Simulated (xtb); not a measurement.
# Geometry relaxation, with input and output: C$_{3}$H$_{6}$AlF$_{3}$O (part 1 of 4)

The run: geometry relaxation of C$_{3}$H$_{6}$AlF$_{3}$O (Al(OCMe2)F3). Method and program: GFN2-xTB (xtb 6.7.1).

The geometry comes from this level: GFN2-xTB.

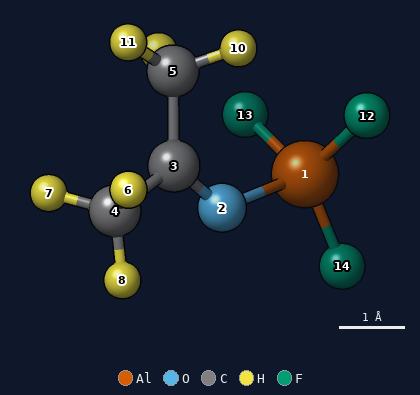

The structure as given in the input (ball-and-stick view, seen at a tilt; atoms are numbered from 1 in the order of the input). Sticks mark near contacts. Bond lengths as drawn: Al–F 1.64 to 1.66 Å, Al–O 1.85 Å, C–C 1.48 to 1.49 Å, C–H 1.08 to 1.09 Å and C–O 1.23 Å.

## Input file (coord)
```
$coord
     -0.947319706275     -2.028734378353     -3.804491120403  al
     -0.874527455954     -1.675204414958     -0.322217201510  o
     -0.033070207181      0.003325917979      1.043450074235  c
     -0.142901089544     -0.265487623249      3.843740732011  c
      1.100236344280      2.310511440796     -0.035186700441  c
      1.761886152295     -0.158132282109      4.615070244300  h
     -1.213903370676      1.301643354642      4.639561094875  h
     -1.012647538403     -2.047026927240      4.378741095154  h
     -0.303149864912      3.208055760948     -1.252056941132  h
      2.616288025022      1.740910192311     -1.313605321011  h
      1.788058859121      3.623946686456      1.379386687409  h
      2.126584397086     -1.819314929222     -4.396750185122  f
     -2.515319958183      0.575705063867     -4.582396879605  f
     -2.350214586675     -4.770216759132     -4.193226681500  f
$end
```

## File .CHRG
```
0
```

## File .UHF
```
0
```

Machine: 1 thread of Intel Xeon @ 2.70GHz, 189 GiB of memory available, shared host.

Launched with:
```bash
xtb -o vtight -P 1 -- coord > out.txt 2> xtb.err
```

## What the program printed
```
* xtb version 6.7.1
   ID    Z sym.   atoms
    1   13 al     1
    2    8 o      2
    3    6 c      3-5
    4    1 h      6-11
    5    9 f      12-14

           -------------------------------------------------
          |                Calculation Setup                |
           -------------------------------------------------

          program call               : xtb -o vtight -P 1 -- coord
          coordinate file            : coord
          omp threads                :                     1

           -------------------------------------------------
          |                 G F N 2 - x T B                 |
           -------------------------------------------------

      * Hamiltonian:
        H0-scaling (s, p, d)           1.850000    2.230000    2.230000
        zeta-weighting                 0.500000
      * Dispersion:
        s8                             2.700000
        a1                             0.520000
        a2                             5.000000
        s9                             5.000000
      * Repulsion:
        kExp                           1.500000    1.000000
        rExp                           1.000000
      * Coulomb:
        alpha                          2.000000
        third order                    shell-resolved
        anisotropic                    true
        a3                             3.000000
        a5                             4.000000
        cn-shift                       1.200000
        cn-exp                         4.000000
        max-rad                        5.000000

          ...................................................
          :                      SETUP                      :
          :.................................................:
          :  # basis functions                  44          :
          :  # atomic orbitals                  43          :
          :  # shells                           23          :
          :  # electrons                        48          :
          :  max. iterations                   250          :
          :  Hamiltonian                  GFN2-xTB          :
          :  restarted?                      false          :
          :  GBSA solvation                  false          :
          :  PC potential                    false          :
          :  electronic temp.          300.0000000     K    :
          :  accuracy                    1.0000000          :
          :  -> integral cutoff          0.2500000E+02      :
          :  -> integral neglect         0.1000000E-07      :
          :  -> SCF convergence          0.1000000E-05 Eh   :
          :  -> wf. convergence          0.1000000E-03 e    :
          :  Broyden damping             0.4000000          :
          :  net charge                          0          :
          :  unpaired electrons                  0          :
          ...................................................

 iter      E             dE          RMSdq      gap      omega  full diag
   1    -29.1890950 -0.291891E+02  0.818E+00    4.97       0.0  T
   2    -29.2907712 -0.101676E+00  0.681E+00    3.49       1.0  T
   3    -29.3115108 -0.207396E-01  0.364E+00    4.03       1.0  T
   4    -29.3124201 -0.909271E-03  0.717E-01    3.34       1.0  T
   5    -29.3171025 -0.468238E-02  0.351E-01    3.63       1.0  T
   6    -29.3172795 -0.177036E-03  0.146E-01    3.60       1.0  T
   7    -29.3172867 -0.712639E-05  0.584E-02    3.60       1.0  T
   8    -29.3172885 -0.188033E-05  0.119E-02    3.61       2.3  T
   9    -29.3172887 -0.128964E-06  0.225E-03    3.61      11.9  T
  10    -29.3172887  0.103455E-08  0.118E-03    3.61      22.6  T
  11    -29.3172887 -0.237926E-08  0.220E-04    3.61     121.5  T
  12    -29.3172887 -0.906759E-10  0.918E-05    3.61     291.1  T

   *** convergence criteria satisfied after 12 iterations ***

         #    Occupation            Energy/Eh            Energy/eV
      -------------------------------------------------------------
         1        2.0000           -0.7837766             -21.3276
       ...           ...                  ...                  ...
        18        2.0000           -0.4772154             -12.9857
        19        2.0000           -0.4711761             -12.8214
        20        2.0000           -0.4645729             -12.6417
        21        2.0000           -0.4634357             -12.6107
        22        2.0000           -0.4622834             -12.5794
        23        2.0000           -0.4596368             -12.5074
        24        2.0000           -0.4579990             -12.4628 (HOMO)
        25                         -0.3253363              -8.8529 (LUMO)
        26                         -0.0916972              -2.4952
        27                         -0.0095049              -0.2586
        28                          0.0052721               0.1435
        29                          0.0294724               0.8020
       ...                                ...                  ...
        43                          1.0693664              29.0989
      -------------------------------------------------------------
                  HL-Gap            0.1326628 Eh            3.6099 eV
             Fermi-level           -0.3916676 Eh          -10.6578 eV

 SCC (total)                   0 d,  0 h,  0 min,  0.018 sec
 SCC setup                      ...        0 min,  0.000 sec (  0.758%)
 Dispersion                     ...        0 min,  0.000 sec (  0.818%)
 classical contributions        ...        0 min,  0.000 sec (  0.162%)
 integral evaluation            ...        0 min,  0.003 sec ( 15.025%)
 iterations                     ...        0 min,  0.009 sec ( 50.226%)
 molecular gradient             ...        0 min,  0.006 sec ( 31.893%)
 printout                       ...        0 min,  0.000 sec (  1.040%)

         :::::::::::::::::::::::::::::::::::::::::::::::::::::
         ::                     SUMMARY                     ::
         :::::::::::::::::::::::::::::::::::::::::::::::::::::
         :: total energy             -29.104612849362 Eh    ::
         :: gradient norm              0.000730980243 Eh/a0 ::
         :: HOMO-LUMO gap              3.609937347890 eV    ::
         ::.................................................::
         :: SCC energy               -29.317268431805 Eh    ::
         :: -> isotropic ES            0.130292067485 Eh    ::
         :: -> anisotropic ES         -0.004171323092 Eh    ::
         :: -> anisotropic XC          0.004765822376 Eh    ::
         :: -> dispersion             -0.007767335907 Eh    ::
         :: repulsion energy           0.212655582443 Eh    ::
         :: add. restraining           0.000000000000 Eh    ::
         :: total charge              -0.000000000000 e     ::
         :::::::::::::::::::::::::::::::::::::::::::::::::::::

      -----------------------------------------------------------
     |                   =====================                   |
     |                        A N C O P T                        |
     |                   =====================                   |
     |               Approximate Normal Coordinate               |
     |                Rational Function Optimizer                |
      -----------------------------------------------------------
      -----------------------------------------------------------
     |                   =====================                   |
     |                        A N C O P T                        |
     |                   =====================                   |
     |               Approximate Normal Coordinate               |
     |                Rational Function Optimizer                |
      -----------------------------------------------------------

          ...................................................
          :                      SETUP                      :
          :.................................................:
          :   optimization level         verytight          :
          :   max. optcycles                   280          :
          :   ANC micro-cycles                  20          :
          :   degrees of freedom                36          :
          :.................................................:
          :   RF solver                   davidson          :
          :   write xtbopt.log                true          :
          :   linear?                        false          :
          :   energy convergence         0.1000000E-06 Eh   :
          :   grad. convergence          0.2000000E-03 Eh/α :
          :   maxmium RF displ.          1.0000000          :
          :   Hlow (freq-cutoff)         0.1000000E-01      :
          :   Hmax (freq-cutoff)         5.0000000          :
          :   S6 in model hess.         20.0000000          :
          ...................................................

generating ANC from exact Hessian ...
Using Lindh-Hessian (1995)
 Shifting diagonal of input Hessian by    9.0218204246629644E-003
 Lowest  eigenvalues of input Hessian
    0.000000    0.000000    0.000000    0.000000    0.000000    0.000000
    0.010000    0.016419    0.016862    0.019356    0.020340    0.027244
    0.036169    0.040640    0.045777    0.072269    0.076812    0.077731
 Highest eigenvalues
    1.173979    1.220355    1.540027    1.676394    1.822975    2.171488

........................................................................
.............................. CYCLE    1 ..............................
........................................................................

 iter      E             dE          RMSdq      gap      omega  full diag
   1    -29.3172887 -0.293173E+02  0.137E-05    3.61       0.0  T
   2    -29.3172887 -0.696332E-12  0.772E-06    3.61    3461.7  T
   3    -29.3172887 -0.355271E-14  0.484E-06    3.61    5520.1  T
     SCC iter.                  ...        0 min,  0.003 sec
     gradient                   ...        0 min,  0.006 sec
 * total energy  :   -29.1046128 Eh     change       -0.1833911E-10 Eh
   gradient norm :     0.0007307 Eh/α   predicted     0.0000000E+00 (-100.00%)
   displ. norm   :     0.0088312 α      lambda       -0.1279099E-05
   maximum displ.:     0.0048347 α      in ANC's #1, #5, #3, ...

........................................................................
.............................. CYCLE    2 ..............................
........................................................................

 iter      E             dE          RMSdq      gap      omega  full diag
   1    -29.3172385 -0.293172E+02  0.133E-02    3.61       0.0  T
   2    -29.3172386 -0.324270E-07  0.985E-03    3.61       2.7  T
   3    -29.3172386 -0.150825E-08  0.261E-03    3.61      10.3  T
   4    -29.3172386 -0.395140E-09  0.292E-04    3.61      91.4  T
   5    -29.3172386 -0.563318E-10  0.144E-04    3.61     185.7  T
     SCC iter.                  ...        0 min,  0.004 sec
     gradient                   ...        0 min,  0.006 sec
 * total energy  :   -29.1046143 Eh     change       -0.1403174E-05 Eh
   gradient norm :     0.0003346 Eh/α   predicted    -0.6389783E-06 ( -54.46%)
   displ. norm   :     0.0172087 α      lambda       -0.1198676E-05
   maximum displ.:     0.0111976 α      in ANC's #1, #5, #3, ...

........................................................................
.............................. CYCLE    3 ..............................
........................................................................

 iter      E             dE          RMSdq      gap      omega  full diag
   1    -29.3172840 -0.293173E+02  0.217E-02    3.61       0.0  T
   2    -29.3172840 -0.405687E-07  0.147E-02    3.61       1.8  T
   3    -29.3172840 -0.206500E-08  0.171E-03    3.61      15.7  T
   4    -29.3172841 -0.168649E-08  0.417E-04    3.61      64.1  T
   5    -29.3172841 -0.117215E-09  0.187E-04    3.61     142.7  T
     SCC iter.                  ...        0 min,  0.004 sec
     gradient                   ...        0 min,  0.006 sec
 * total energy  :   -29.1046154 Eh     change       -0.1175606E-05 Eh
   gradient norm :     0.0002911 Eh/α   predicted    -0.6008313E-06 ( -48.89%)
   displ. norm   :     0.0172449 α      lambda       -0.6590293E-06
   maximum displ.:     0.0122971 α      in ANC's #1, #5, #3, ...

........................................................................
.............................. CYCLE    4 ..............................
........................................................................

 iter      E             dE          RMSdq      gap      omega  full diag
   1    -29.3173158 -0.293173E+02  0.167E-02    3.61       0.0  T
   2    -29.3173158 -0.830565E-08  0.107E-02    3.61       2.5  T
   3    -29.3173158 -0.176185E-08  0.677E-04    3.61      39.5  T
   4    -29.3173158 -0.343956E-09  0.314E-04    3.61      85.1  T
     SCC iter.                  ...        0 min,  0.004 sec
     gradient                   ...        0 min,  0.006 sec
 * total energy  :   -29.1046162 Eh     change       -0.7472681E-06 Eh
   gradient norm :     0.0003887 Eh/α   predicted    -0.3289504E-06 ( -55.98%)
   displ. norm   :     0.0199823 α      lambda       -0.6899834E-06
   maximum displ.:     0.0150847 α      in ANC's #1, #5, #3, ...

........................................................................
.............................. CYCLE    5 ..............................
........................................................................

 iter      E             dE          RMSdq      gap      omega  full diag
   1    -29.3173159 -0.293173E+02  0.164E-02    3.61       0.0  T
   2    -29.3173159 -0.652368E-08  0.104E-02    3.61       2.6  T
   3    -29.3173159 -0.108661E-08  0.665E-04    3.61      40.2  T
   4    -29.3173159 -0.625018E-09  0.313E-04    3.61      85.5  T
     SCC iter.                  ...        0 min,  0.003 sec
     gradient                   ...        0 min,  0.007 sec
 * total energy  :   -29.1046170 Eh     change       -0.8290370E-06 Eh
   gradient norm :     0.0003167 Eh/α   predicted    -0.3444474E-06 ( -58.45%)
   displ. norm   :     0.0197059 α      lambda       -0.5998349E-06
   maximum displ.:     0.0157599 α      in ANC's #1, #5, #3, ...

........................................................................
.............................. CYCLE    6 ..............................
........................................................................
```

Run time: the xtb run behind this (14 atoms in its input) took 0.29 s of wall time on one thread of Intel Xeon at 2.7 GHz. The machine was shared with other jobs.
